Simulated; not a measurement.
**CHFOSe: rigid scan of one bond length**

How does the energy of CHFOSe change as one bond is stretched? A script is to give a rigid scan of one bond length; the system is CHFOSe.

Program: an electronic-structure code, driven from Python. Level of theory: CAM-B3LYP/def2-SVP. These are calculated values, not measurements.

### Step 1. Starting point

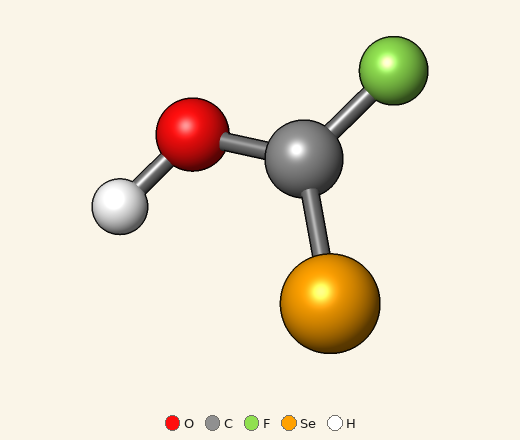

The structure that the script starts from, seen from a chosen angle (oxygen red, carbon grey, fluorine green, selenium orange, hydrogen white).

The script reads chfose.xyz:

```xyz
5

O     0.26420    0.98540    0.11490
C     0.21970   -0.36050    0.11840
F     1.23600   -1.02110    0.65280
Se   -1.10660   -1.19750   -0.60410
H    -0.56340    1.52000   -0.32350
```

### Step 2. Script

Contents of scan.py:

```python
from dataclasses import dataclass
import logging
import sys

import dft as az
import numpy as np

logging.basicConfig(stream=sys.stdout, format="%(name)s: %(message)s")
logger = logging.getLogger("calc")
logger.setLevel(logging.INFO)


@dataclass
class Options:
    basis_set: str = "def2-SVP"
    functional: str = "cam_b3lyp"


opts = Options()

mol = az.Crystal.molecule_from_extxyz("chfose.xyz")

symbols = [site.symbol for site in mol.cartesian_sites]
start = np.array([site.position_ang for site in mol.cartesian_sites])
axis = (start[3] - start[1]) / np.linalg.norm(start[3] - start[1])
moving = [3]
lengths, energies = [1.47, 1.59, 1.73, 1.9, 2.16, 2.59, 3.11, 3.8], []
for length in lengths:
    xyz = start.copy()
    xyz[moving] += (length - np.linalg.norm(start[3] - start[1])) * axis
    point = az.Crystal.molecule()
    for symbol, place in zip(symbols, xyz):
        point = point.atom(symbol, place.tolist())
    setup = (
        point.calculation()
        .basis(gaussian=opts.basis_set)
        .functional(opts.functional)
        .spin("collinear")
    )
    r = setup.run().report
    energies.append(r["free_energy_ev"])
    logger.info(f"r = {length:6.3f} A  E = {energies[-1]:.5f} eV  <S^2> = {abs(r['mean_field']['state']['spin_squared']):.3f}")

print("energy above the lowest point (eV):", [round(e - min(energies), 3) for e in energies])
```

### Step 3. The run

The run is started by

```console
python scan.py
```

What it wrote:

```text
calc: r =  1.470 A  E = -71152.06255 eV  <S^2> = 0.000
calc: r =  1.590 A  E = -71153.90149 eV  <S^2> = 0.000
calc: r =  1.730 A  E = -71154.63444 eV  <S^2> = 0.000
calc: r =  1.900 A  E = -71154.47058 eV  <S^2> = 0.000
calc: r =  2.160 A  E = -71153.40352 eV  <S^2> = 0.000
calc: r =  2.590 A  E = -71151.71027 eV  <S^2> = 0.396
calc: r =  3.110 A  E = -71151.09519 eV  <S^2> = 0.929
calc: r =  3.800 A  E = -71150.86689 eV  <S^2> = 0.999
energy above the lowest point (eV): [2.572, 0.733, 0.0, 0.164, 1.231, 2.924, 3.539, 3.768]
```

Run time: 76 s. Hardware: 1 thread of Arm Neoverse V2, shared host; peak memory 0.33 GiB.

### Step 4. The engine's runs

The 8 runs, in the order started:

| run | distance (Å) | energy from run 3 (eV) | <S²> | SCF cycles | CPU time (s) |
| --- | --- | --- | --- | --- | --- |
| 1 | 1.47 | 2.5719 | 0.00 | 18 | 3.4 |
| 2 | 1.59 | 0.7329 | 0.00 | 17 | 3.4 |
| 3 | 1.73 | 0.0000 | 0.00 | 17 | 3.3 |
| 4 | 1.90 | 0.1639 | 0.00 | 22 | 3.8 |
| 5 | 2.16 | 1.2309 | 0.00 | 28 | 4.4 |
| 6 | 2.59 | 2.9242 | 0.40 | 80 | 17 |
| 7 | 3.11 | 3.5392 | 0.93 | 99 | 20 |
| 8 | 3.80 | 3.7675 | 1.00 | 93 | 19 |

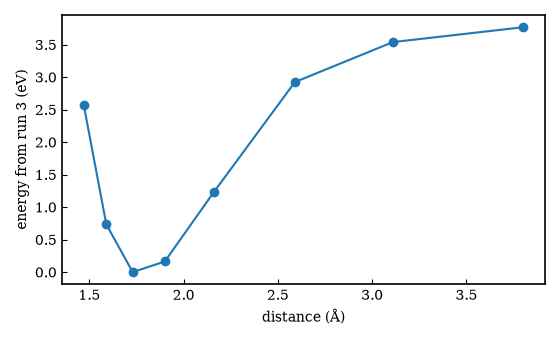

Energy against distance; lines join the points.

### Step 5. Summary of results

```
                  quantity     value
             runs compared         8
           range of energy  3.768 eV
lowest point, distance (Å)      1.73
```

What this shows: The curve has its lowest point inside the range, at 1.73. The ends stand 2.57 and 3.77 eV above it. The distance scanned is the script's pair 1, 3. <S²> moves from 0.00 to 1.00: along the scan the mean field breaks spin symmetry. The dearest, run 7 (distance 3.11), took some 6 times as long as run 3 (distance 1.73). The rest of the molecule is held rigid at a force-field or estimated start geometry, and the basis set is modest; single-reference methods fail as a bond breaks.
